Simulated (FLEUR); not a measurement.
**1 ML Cr on Nb(110), 4 substrate layers: moments or none**

Wanted: the moments of 1 ML Cr on Nb(110), 4 substrate layers and the energy gained by spin polarisation.

Calculated with FLEUR MaX-R8.1; LDA (VWN); all-electron FLAPW film, Dirac cores, scalar-relativistic bands.

## 1. Set-up

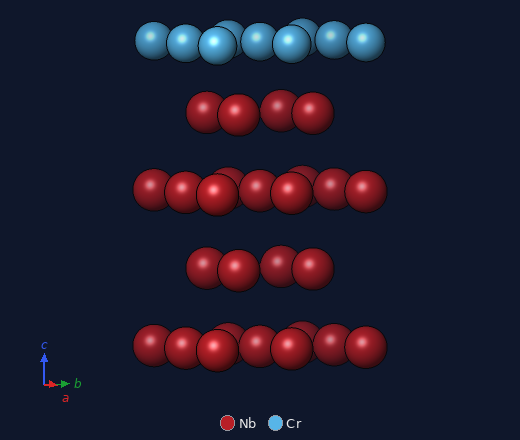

The cell as given, from the side, with the c axis up (niobium red, chromium blue). 2×2×1 cells are drawn. Some periodic images of atoms are drawn too.

The cell holds 5 atoms: 4 Nb and 1 Cr. Its edges and angles: a = 2.882 Å, b = 2.882 Å, c = 23.213 Å, α = 90.0°, β = 90.0°, γ = 109.5°. Pseudomorphic film on a typed substrate lattice, hard-sphere layer spacings, unrelaxed. Vacuum lies along c.

Coordinates:

```xyz
5
Lattice="1.6640 -2.3532 0.0000 1.6640 2.3532 0.0000 0.0000 0.0000 23.2125" Properties=species:S:1:pos:R:3
Nb    0.0000    0.0000    7.0000
Nb    1.6640    0.0000    9.3532
Nb    0.0000    0.0000   11.7064
Nb    1.6640    0.0000   14.0595
Cr    0.0000    0.0000   16.2125
```

## 2. Run 1 (ferro +)

The parallel start is the test of whether parallel moments hold.

inpgen writes inp.xml from crystal.txt; cutoffs, mixing, functional, smearing and local orbitals are then set in the file. The k list default-1 (kpts.xml, not shown) is a Γ-centred 10×10×1 mesh; where the ranks do not divide the number of points, some are split in two of half the weight.

File inp.xml:

```
<?xml version="1.0" encoding="UTF-8" standalone="no"?>
<fleurInput fleurInputVersion="0.39">
   <comment>
      Nb4Cr
   </comment>
   <calculationSetup>
      <cutoffs Kmax="3.6" Gmax="10.8" GmaxXC="10.8" numbands="0"/>
      <scfLoop itmax="120" minDistance="0.00002" maxIterBroyd="15" imix="Anderson" alpha="0.03" precondParam="0.0" spinf="2.0" sdNocoIR="T"/>
      <coreElectrons ctail="T" frcor="F" kcrel="0" coretail_lmax="0"/>
      <xcFunctional name="vwn" relativisticCorrections="F"/>
      <magnetism jspins="2"/>
      <soc l_soc="F" theta="0.0" phi="0.0" spav="F"/>
      <expertModes spex="0" secvar="F"/>
      <geometryOptimization l_f="F" forcealpha="1.0" forcemix="BFGS" epsdisp="0.00001" epsforce="0.00001"/>
      <ldaU l_linMix="F" mixParam="0.05" spinf="1.0"/>
   </calculationSetup>
   <cell>
      <bzIntegration valenceElectrons="66.0" mode="hist" fermiSmearingEnergy="0.00293995">
         <kPointListSelection listName="default-1"/>
         <xi:include xmlns:xi="http://www.w3.org/2001/XInclude" href="kpts.xml"> </xi:include>
      </bzIntegration>
      <xi:include xmlns:xi="http://www.w3.org/2001/XInclude" href="sym.xml"> </xi:include>
      <filmLattice scale="1.0" dVac="23.09" dTilda="25.59">
         <bravaisMatrixFilm>
            <row-1>    3.1444097850281700    -4.4468676116123529</row-1>
            <row-2>    3.1444097850281700     4.4468676116123529</row-2>
         </bravaisMatrixFilm>
         <vacuumEnergyParameters vacuum="1" spinUp="-.25" spinDown="-.25"/>
         <vacuumEnergyParameters vacuum="2" spinUp="-.25" spinDown="-.25"/>
      </filmLattice>
   </cell>
   <atomSpecies>
      <species name="Niobium (Nb)" element="Nb" atomicNumber="41">
         <mtSphere radius="2.44" gridPoints="807" logIncrement="0.016"/>
         <atomicCutoffs lmax="10" lnonsphr="8"/>
         <electronConfig flipSpins="F">
            <coreConfig>(1s1/2) (2s1/2) (2p1/2) (2p3/2) (3s1/2) (3p1/2) (3p3/2) (3d3/2) (3d5/2)</coreConfig>
            <valenceConfig>(4s1/2) (4p1/2) (4p3/2) (5s1/2) (4d3/2) (4d5/2)</valenceConfig>
            <stateOccupation state="(5s1/2)" spinUp="0.500000" spinDown="0.500000"/>
            <stateOccupation state="(4d3/2)" spinUp="0.800000" spinDown="0.800000"/>
            <stateOccupation state="(4d5/2)" spinUp="1.200000" spinDown="1.200000"/>
         </electronConfig>
         <energyParameters s="5" p="5" d="4" f="4"/>
         <lo type="SCLO" l="0" n="4" eDeriv="0"/>
         <lo type="SCLO" l="1" n="4" eDeriv="0"/>
      </species>
      <species name="Chromium (2.500" element="Cr" atomicNumber="24">
         <mtSphere radius="2.44" gridPoints="807" logIncrement="0.015"/>
         <atomicCutoffs lmax="10" lnonsphr="8"/>
         <electronConfig flipSpins="F">
            <coreConfig>(1s1/2) (2s1/2) (2p1/2) (2p3/2)</coreConfig>
            <valenceConfig>(3s1/2) (3p1/2) (3p3/2) (4s1/2) (3d3/2) (3d5/2)</valenceConfig>
            <stateOccupation state="(4s1/2)" spinUp="0.5" spinDown="0.5"/>
            <stateOccupation state="(3d3/2)" spinUp="1.0" spinDown="1.0"/>
            <stateOccupation state="(3d5/2)" spinUp="2.75" spinDown="0.25"/>
         </electronConfig>
         <energyParameters s="4" p="4" d="3" f="4"/>
         <lo type="SCLO" l="0" n="3" eDeriv="0"/>
         <lo type="SCLO" l="1" n="3" eDeriv="0"/>
      </species>
   </atomSpecies>
   <atomGroups>
      <atomGroup species="Niobium (Nb)">
         <filmPos label="                   1">.0000000000 .0000000000 -8.7045367355</filmPos>
         <force calculate="T" relaxXYZ="TTT"/>
      </atomGroup>
      <atomGroup species="Niobium (Nb)">
         <filmPos label="                   2">1.000/2.000 1.000/2.000 -4.2576948425</filmPos>
         <force calculate="T" relaxXYZ="TTT"/>
      </atomGroup>
      <atomGroup species="Niobium (Nb)">
         <filmPos label="                   3">.0000000000 .0000000000 .1891909157</filmPos>
         <force calculate="T" relaxXYZ="TTT"/>
      </atomGroup>
      <atomGroup species="Niobium (Nb)">
         <filmPos label="                   4">1.000/2.000 1.000/2.000 4.6360328087</filmPos>
         <force calculate="T" relaxXYZ="TTT"/>
      </atomGroup>
      <atomGroup species="Chromium (2.500">
         <filmPos label="                   5">.0000000000 .0000000000 8.7045367355</filmPos>
         <force calculate="T" relaxXYZ="TTT"/>
      </atomGroup>
   </atomGroups>
   <output dos="F" band="F" slice="F">
      <bandDOS minEnergy="-.5*Htr" maxEnergy="0.5*Htr" sigma="0.015" storeEVData="T"/>
      <plotting iplot="0" polar="F">
         <plot TwoD="T" vec1="  1.0  0.0  0.0" vec2="  0.0  1.0  0.0" vec3="  0.0  0.0  1.0" zero="  0.0  0.0 -0.5" file="plot"/>
      </plotting>
      <moessbauerParams electricFieldGradient="F" isomerShift="F" coreHyperfine="F" valenceHyperfine="F"/>
   </output>
</fleurInput>
```

File crystal.txt:

```
Nb4Cr
&input film=T cartesian=F /
1.66395000000  -2.35318100000  0.00000000000
1.66395000000  2.35318100000  0.00000000000
0.00000000000  0.00000000000  1.00000000000
1.8897261246
1.0 1.0 1.0

5
41 0.00000000000  0.00000000000  -8.70453673546
41 0.50000000000  0.50000000000  -4.25769484249
41 0.00000000000  0.00000000000  0.18919091575
41 0.50000000000  0.50000000000  4.63603280873
24 0.00000000000  0.00000000000  8.70453673546 : 2.500

&kpt div1=10 div2=10 div3=1 gamma=T /
```

The run is started by

```bash
$ OMP_NUM_THREADS=1 inpgen -f crystal.txt > inpgen.log  # inp.xml is then edited as shown
$ OMP_NUM_THREADS=1 mpirun -n 4 fleur_MPI > fleur.log
```

Output:

```text
Welcome to FLEUR        (www.flapw.de)
      MaX-Release 8.1          (www.max-centre.eu)

 ========== k-point set info ==========
 Selected k-point list: default-1
 k-point list type: mesh
 0 x 0 x 0
 Number of k points: 32

 ------------Calculation Setup---------------------------
 Number of MPI-tasks      :            4
 Number of PE/node        :            4
 Number of OMP-threads    :            1
 k-points in parallel     :            4
 pe's per k-point         :            1
 No of k-point loops      :            8
 Eigenvalue solver        :       lapack
 Number of basis functions:          615
 Approximate size of matrices (H+S) per k-point:         0.011 GB
 --------------------------------------------------------
 Iteration:     1   Distance:      40.93045355 me/bohr^3
 Iteration:     2   Distance:      64.92722411 me/bohr^3
 Iteration:     3   Distance:      41.89039344 me/bohr^3
 Iteration:     4   Distance:      17.63537347 me/bohr^3
 Iteration:     5   Distance:      13.47250058 me/bohr^3
 Iteration:     6   Distance:      11.42052018 me/bohr^3
 Iteration:     7   Distance:       8.79086226 me/bohr^3
 Iteration:     8   Distance:       7.27193710 me/bohr^3
 Iteration:     9   Distance:       8.73988160 me/bohr^3
 Iteration:    10   Distance:       7.25224857 me/bohr^3
[... 65 iterations left out ...]
 Iteration:    76   Distance:       0.00195903 me/bohr^3
 Iteration:    77   Distance:       0.00144574 me/bohr^3
 Iteration:    78   Distance:       0.00058327 me/bohr^3
 Iteration:    79   Distance:       0.00067124 me/bohr^3
 Iteration:    80   Distance:       0.00022992 me/bohr^3
 Iteration:    81   Distance:       0.00043064 me/bohr^3
 Iteration:    82   Distance:       0.00004460 me/bohr^3
 Iteration:    83   Distance:       0.00004300 me/bohr^3
 Iteration:    84   Distance:       0.00002128 me/bohr^3
 Iteration:    85   Distance:       0.00001293 me/bohr^3

 ********************************************************************
 Run finished successfully
 Stop message:
   all done
 ********************************************************************

--- out.xml (last complete iteration) ---
<iteration numberForCurrentRun="   85" overallNumber="   85">
         [... left out ...]
         <bandgap value="0.0029407940" units="eV"/>
         <sumValenceSingleParticleEnergies value="-68.3011464015" units="Htr"/>
         <FermiEnergy value="-0.1431745391" units="Htr"/>
         <valenceDensity>
            <mtCharges spin="1">
               <mtCharge atomType="1" total="5.3811261" s="1.1151599" p="2.9914551" d="1.2643594" f="0.0085037"/>
               <mtCharge atomType="2" total="5.4069964" s="1.1183685" p="3.0250990" d="1.2495375" f="0.0118809"/>
               <mtCharge atomType="3" total="5.4220793" s="1.1196457" p="3.0243038" d="1.2644228" f="0.0116718"/>
               <mtCharge atomType="4" total="5.2852477" s="1.1153769" p="3.0220459" d="1.1319699" f="0.0133204"/>
               <mtCharge atomType="5" total="7.8235956" s="1.1900798" p="3.1216500" d="3.5034843" f="0.0066446"/>
            </mtCharges>
            <mtCharges spin="2">
               <mtCharge atomType="1" total="5.3814420" s="1.1153472" p="2.9914368" d="1.2645188" f="0.0084856"/>
               <mtCharge atomType="2" total="5.4150640" s="1.1188825" p="3.0251144" d="1.2569686" f="0.0119863"/>
               <mtCharge atomType="3" total="5.4097285" s="1.1175837" p="3.0247624" d="1.2532407" f="0.0119999"/>
               <mtCharge atomType="4" total="5.5345527" s="1.1225481" p="3.0244688" d="1.3744824" f="0.0111765"/>
               <mtCharge atomType="5" total="4.8468993" s="1.1642306" p="3.0812473" d="0.5954593" f="0.0047696"/>
            </mtCharges>
            <spinDependentCharge spin="1" total="34.5195547" interstitial="5.0186557" mtSpheres="29.3190452" vacuum1="0.0874080" vacuum2="0.0944458"/>
            <spinDependentCharge spin="2" total="31.4804455" interstitial="4.7723373" mtSpheres="26.5876865" vacuum1="0.0253859" vacuum2="0.0950358"/>
            <totalCharge value="66.0000001724"/>
         </valenceDensity>
         [... left out ...]
         <allElectronCharges>
            <spinDependentCharge spin="1" total="95.5195547" interstitial="5.0186620" mtSpheres="90.3190389" vacuum1="0.0874080" vacuum2="0.0944458"/>
            <spinDependentCharge spin="2" total="92.4804455" interstitial="4.7723436" mtSpheres="87.5876802" vacuum1="0.0253859" vacuum2="0.0950358"/>
            <totalCharge value="188.0000001513"/>
         </allElectronCharges>
         <magneticMomentsInMTSpheres units="muBohr">
            <globalMagMoment atomType="1" vec="0.00000   0.00000  -0.00032"/>
            <localMagMoment atomType="1" vec="0.00000   0.00000  -0.00032"/>
            <globalMagMoment atomType="2" vec="0.00000   0.00000  -0.00807"/>
            <localMagMoment atomType="2" vec="0.00000   0.00000  -0.00807"/>
            <globalMagMoment atomType="3" vec="0.00000   0.00000   0.01235"/>
            <localMagMoment atomType="3" vec="0.00000   0.00000   0.01235"/>
            <globalMagMoment atomType="4" vec="0.00000   0.00000  -0.24931"/>
            <localMagMoment atomType="4" vec="0.00000   0.00000  -0.24931"/>
            <globalMagMoment atomType="5" vec="0.00000   0.00000   2.97670"/>
            <localMagMoment atomType="5" vec="0.00000   0.00000   2.97670"/>
         </magneticMomentsInMTSpheres>
         <moessbauerParams unitsHFF="kG" unitsIS="e/bohr^3" unitsEFG="Htr/bohr^2">
         </moessbauerParams>
         <totalEnergy value="   -16314.5949808347" units="Htr">
            <sumOfEigenvalues value="    -9756.9003922739">
               <coreElectrons value="-9688.5992458723"/>
               <valenceElectrons value="-68.3011464015"/>
            </sumOfEigenvalues>
            <densityCoulombPotentialIntegral value="-25941.4634700275"/>
            <densityEffectivePotentialIntegral value="-26612.9379571142"/>
            <chargeDenXCDenIntegral value="-506.6800614309"/>
            <FockExchangeEnergyValence value="0.0000000000"/>
            <FockExchangeEnergyCore value="0.0000000000"/>
            <atomTypeDependentContributions atomType="1">
               <electronNucleiInteractionDifferentMTs value="4595.9001523198"/>
               <MadelungTerm value="-13.9970029820"/>
            </atomTypeDependentContributions>
            <atomTypeDependentContributions atomType="2">
               <electronNucleiInteractionDifferentMTs value="4596.5311712248"/>
               <MadelungTerm value="-13.6876529257"/>
            </atomTypeDependentContributions>
            <atomTypeDependentContributions atomType="3">
               <electronNucleiInteractionDifferentMTs value="4596.6476484275"/>
               <MadelungTerm value="-13.6093978574"/>
            </atomTypeDependentContributions>
            <atomTypeDependentContributions atomType="4">
               <electronNucleiInteractionDifferentMTs value="4596.5131012336"/>
               <MadelungTerm value="-13.6147294399"/>
            </atomTypeDependentContributions>
            <atomTypeDependentContributions atomType="5">
               <electronNucleiInteractionDifferentMTs value="1248.0384385619"/>
               <MadelungTerm value="-4.6814542578"/>
            </atomTypeDependentContributions>
            <tkbTimesEntropy value="0.0061154539"/>
            <freeEnergy value="-16314.6010962886"/>
            <extrapolationTo0K value="-16314.5980385616"/>
         </totalEnergy>
         <densityConvergence units="me/bohr^3">
            <chargeDensity spin="1" distance="0.0000064533"/>
            <chargeDensity spin="2" distance="0.0000081508"/>
            <overallChargeDensity distance="0.0000129319"/>
            <spinDensity distance="0.0000069947"/>
         </densityConvergence>
      </iteration>
```

The job ended after 10 min (4 MPI ranks of Arm Neoverse V1, shared host; peak memory 0.6 GiB).

Spin moment in the muffin-tin sphere by atom:

| atom | spin moment in the muffin-tin sphere (μB) |
| --- | --- |
| Nb1 | 0.00 |
| Nb2 | -0.01 |
| Nb3 | 0.01 |
| Nb4 | -0.25 |
| Cr5 | 2.98 |

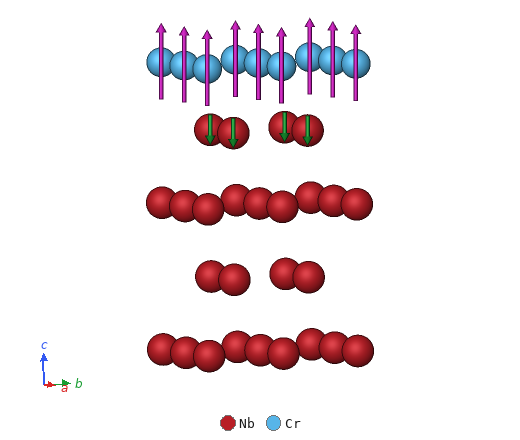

Spin moment in the muffin-tin sphere as arrows, the longest 2.98 μB. Up and down stand for the sign. Arrows give size and sign along the axis of quantisation, drawn up and down the page. Each arrow also spans its atom, so small moments look longer than they are. The two directions have two colours. 2×2×1 cells are drawn. Some periodic images of atoms are drawn too.

This step gave:

```
free energy                                                       : -443942.9119 eV
program's band gap on this mesh (in a metal only a level spacing) : 0.002941 eV
magnetization                                                     : 3.039 μB
final state                                                       : ferromagnetic, with opposed induced moments
```

After 85 cycles the largest moment stands at 2.98 μB.

(Part 1 of 2 ends here.)

[Logs and program files are shortened in this print: banners, set-up blocks, solver, clock and traceback lines can be left out without a mark of their own.]

[Logs are printed without paths, hosts, clocks, repeated set-up lines and the standing remarks that a program may print on its own settings, such as how far it seeks lower states.]

[Hosts, paths, dates, database ids (printed as entryN), source tags and the programs' standing remarks are cut or masked in the printed files.]

[Where a cell is said to come from a database of computed structures, the database is the Materials Project.]
